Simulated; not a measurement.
## PtC3: single-point calculation

The run: single-point calculation of PtC3 (Pm-3m, 4 atoms in the cell). Method and program: DFT, PBE, plane waves, PAW, no spin polarisation.

The structure was made by swapping elements on the sites of another compound; it need not be a known phase. Figures and captions count atoms from 1; the log counts them from 0 in places.

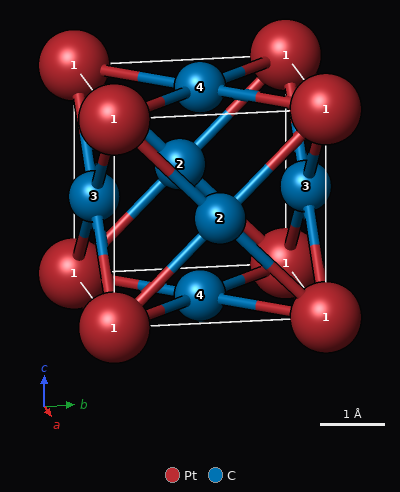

Figure 1. The structure (ball-and-stick view of the cell of the calculation, seen slightly off an axis; atoms are numbered from 1 in the order of the input).

### Key numbers

| quantity | value |
| --- | --- |
| outcome | converged |
| space group (tolerance 0.01 Å) | Pm-3m (221) |
| electrons treated | 30 |
| free energy | −13262.5194 eV |
| Fermi energy | 14.758 eV |
| gap on the k-point mesh | none (metallic) |
| pressure | 0.00 GPa |
| largest force (length of the vector) | under 0.001 eV/Å |
| hardware | 1 thread of Arm Neoverse V1, 24 GiB of memory available, shared host |
| wall time | 13 s |
| peak memory | 0.43 GiB |

### Remarks

Settings chosen away from the usual ones: kpoints.mp_grid.grid set to [21, 21, 21] (from [14, 14, 14]). Spin–orbit coupling is left out, which matters for Pt.

### Input
```yaml
crystal:
  lattice:
    - [3.3874701555, 0.0, 0.0]
    - [0.0, 3.3874701555, 0.0]
    - [0.0, 0.0, 3.3874701555]
  atoms:
    - { symbol: Pt, position: [0.0, 0.0, 0.0] }
    - { symbol: C, position: [0.0, 0.5, 0.5] }
    - { symbol: C, position: [0.5, 0.0, 0.5] }
    - { symbol: C, position: [0.5, 0.5, 0.0] }
basis:
  ecutwfc: 420
kpoints:
  mp_grid: { grid: [21, 21, 21] }
hamiltonian:
  xc: pbe
scf:
  occupations: { method: gaussian, width: 0.1 }
output:
  forces: true
  eigenvalues: true
  stress: true
```

Launch command:
```bash
dft run input.yaml --threads 1 --pin off --max-ram 2560MiB --backend cpu --events-out ev --progress --plain --runs-dir out
```

### What the program printed
```
Engine: dft, aarch64-unknown-linux-gnu
Pseudopotentials: kind: paw
Pseudopotential: Pt, paw, valence charge 18, recommended cutoff 420 eV (normal), Pt.paw
Pseudopotential: C, paw, valence charge 4, recommended cutoff 420 eV (normal), C.paw
Functional definition: PBE
  parameter kappa = 0.804
  parameter beta = 0.06672455060314922
  exchange = pbe_x(kappa = kappa, mu = beta*pi^2/3)
  correlation = pbe_c(beta = beta)
Crystal: 4 atoms, lattice volume = 38.871 Å³
Basis set: ecut = 420 eV, 751 PW (Γ), exchange–correlation on 48×48×48 points (8 copies of the dense FFT grid, shifted against one another)
Bands: 19, of which v1, the nominal top of the filled ones, is band 15 counted from 1 (14 counted from 0)
Symmetry: 48 space group operations
Space group: Pm-3m (ITA 221), of the structure as read, at distance tolerance 3.4e-5 Å
k-points: 286 of 9261
Non-local potential: Pt, projectors of the file, l = 0: 3, l = 1: 2, l = 2: 2, l = 3: 1
Non-local potential: C, projectors of the file, l = 0: 2, l = 1: 2, l = 2: 1
PAW form: soft (Blöchl's): semilocal exchange-correlation on the pseudo side does not see the compensation charge
PAW one-centre angular grid: Pt, 590 points (default); XC on 64 Gauss nodes
PAW one-centre angular grid: C, 110 points (default); XC on 64 Gauss nodes
Initial density: superposition of atomic densities (neutral atoms: chi_scale 0, normalization atom), corrected by the library's trained network
Initial wavefunctions: pseudopotential atomic-orbital guess
Functional: x = pbe(κ = 0.804, μ = 0.2195149727645171), c = pbe(β = 0.06672455060314922)
SCF iter   1: F=—  HF=-13262.530398 eV  |F-HF|=—  |Δ(HF+E_count)|=         —  Δρ=1.23e-2  dr2=7.99e-2  ethr=1.77e-3  ⟨swp⟩=4.5  Hψ=22481  notcnv=0
preconditioner: auto → none  [metal: Δε(μ)=0.009 eV  Ē_g=7.680 eV  σ=0.100 eV  W_gap=0.05  n_scr=6 (ndim 8)  ℏωp=27.9 eV  f_vac=0.000  D(μ)=1.75/eV (n_scr^D=18)  sad-step TF]
SCF iter   2: F=—  HF=-13262.526268 eV  |F-HF|=—  |Δ(HF+E_count)|=   4.13e-3  Δρ=8.16e-3  dr2=4.31e-2  ethr=2.66e-4  ⟨swp⟩=1.0  Hψ=7722  notcnv=0
SCF iter   3: F=—  HF=-13262.519322 eV  |F-HF|=—  |Δ(HF+E_count)|=   6.95e-3  Δρ=1.21e-3  dr2=1.72e-4  ethr=1.44e-4  ⟨swp⟩=2.2  Hψ=8138  notcnv=0
SCF iter   4: F=—  HF=-13262.519338 eV  |F-HF|=—  |Δ(HF+E_count)|=   1.61e-5  Δρ=2.72e-4  dr2=2.04e-5  ethr=5.73e-7  ⟨swp⟩=2.4  Hψ=9002  notcnv=0
SCF iter   5: F=—  HF=-13262.519390 eV  |F-HF|=—  |Δ(HF+E_count)|=   5.14e-5  Δρ=2.93e-5  dr2=3.68e-7  ethr=6.80e-8  ⟨swp⟩=2.0  Hψ=9234  notcnv=0
SCF iter   6: F=-13262.519390 eV  HF=-13262.519390 eV  |F-HF|=6.94e-9  |Δ(HF+E_count)|=   6.08e-8  Δρ=5.34e-6  dr2=3.53e-9  ethr=3.33e-10  ⟨swp⟩=4.3  Hψ=17990  notcnv=0
the search or the solves at the SCF's close seem to have found levels that the self-consistency loop had missed (the run counts 1). By its estimate they hold under 1e-12 electrons; where the run keeps them, the occupations were computed again with them
SCF 1 converged in 6 iterations: F = -13262.519390 eV  dr2 = 3.53e-9
  greatest PAW one-centre occupation: 1.000 electrons in one spin orbital (limit 2), on the Pt atom at site 0 (counted from 0), in its partial waves of l = 0
```

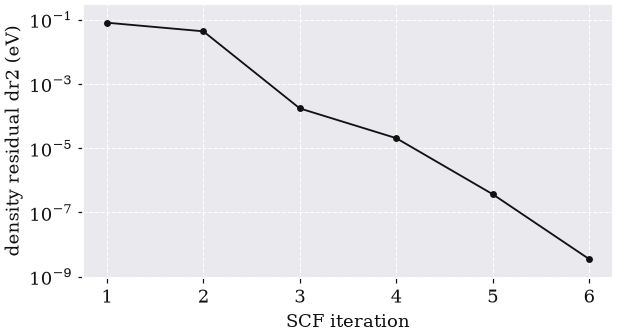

Figure 2. Convergence of the self-consistent field: density residual dr2 against the SCF iteration. The residual falls at every step.

```
SCF converged after 6 iterations
Free energy (F): -13262.519390 eV
Harris-Foulkes:  -13262.519390 eV  (|F-HF|=6.94e-9)
Internal energy: -13262.510476 eV  (E = F + TS)
E sigma→0 (E₀):  -13262.514933 eV
Entropy (-TS):   -0.008914 eV (-2.229 meV/atom)
Fermi energy:    14.757731 eV
--- Per-component energies (eV) ---
  E_band       = -198.301454
  E_kinetic    = 867.462869
  E_local      = -2170.519111  (includes V_loc(G=0)·N_el)
  E_nonlocal   = 286.855066
  E_hartree    = 795.250769
  E_xc         = -398.915471
  E_vxc        = -472.171965  (∫ρ·V_xc dr)
  E_paw        = -9745.589009  (= ΣΔE_a)
  E_vpaw       = -300.430537  (= ΣTr[D̂ρ^β])
  E_aug_tail   = 0.000136  (compensation charges beyond the density's cutoff)
  E_ewald      = -2897.055725
  E_smearing   = -0.008914  (= −TS)
  E_closure    = -0.000000  (closes the sum)
  Σ components = -13262.519390   (vs F -13262.519390, Δ=0.00e0)
--- Forces (eV/Å), atoms counted from 1 ---
  atom   1  Pt     0.00000000     0.00000000    -0.00000000
  atom   2  C      0.00000000    -0.00000000     0.00000000
  atom   3  C     -0.00000000    -0.00000000    -0.00000000
  atom   4  C      0.00000000    -0.00000000     0.00000000
  max |Σ_I F_I| component: 4.77e-30 eV/Å
--- Stress (GPa, compression-positive) ---
        0.003452       0.000000       0.000000
        0.000000       0.003452       0.000000
        0.000000      -0.000000       0.003452
  P = ⅓ Tr σ = 0.0035 GPa (0.035 kbar)
--- Band table (eV; the first three rows and the last of 286) ---
  k-point 0: bands = ["-84.3878", "-38.6045", "-38.6045", "-38.6045", "-1.0628", "6.2804", "6.2804", "10.1340", "10.1340", "10.1340", "11.5047", "11.5047", "11.5047", "13.3476", "13.3476", "15.5606", "15.5606", "15.5606", "18.1214"]
  k-point 1: bands = ["-84.3878", "-38.6050", "-38.6044", "-38.6044", "-1.0352", "6.2087", "6.3014", "10.0659", "10.0659", "10.1443", "11.5070", "11.5659", "11.5659", "13.1880", "13.3860", "15.6061", "15.6061", "15.7070", "18.1979"]
  k-point 2: bands = ["-84.3878", "-38.6067", "-38.6043", "-38.6043", "-0.9529", "5.9991", "6.3642", "9.8935", "9.8935", "10.1849", "11.5136", "11.7208", "11.7208", "12.7990", "13.4883", "15.7332", "15.7332", "16.0558", "18.3255"]
  k-point 285: bands = ["-84.3864", "-38.6249", "-38.6249", "-38.6249", "3.9702", "4.0323", "4.0323", "8.0614", "8.9611", "9.0125", "9.0125", "12.3862", "12.3862", "14.1625", "14.1625", "14.2056", "15.9434", "18.6848", "18.7163"]
```

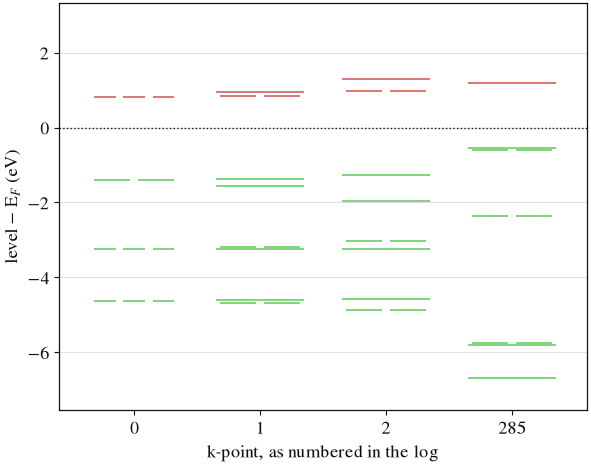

Figure 3. Kohn–Sham levels near the Fermi level (dotted) at the few k-points that the log prints; levels within 0.02 eV of each other stand side by side. The system is metallic on the full mesh.
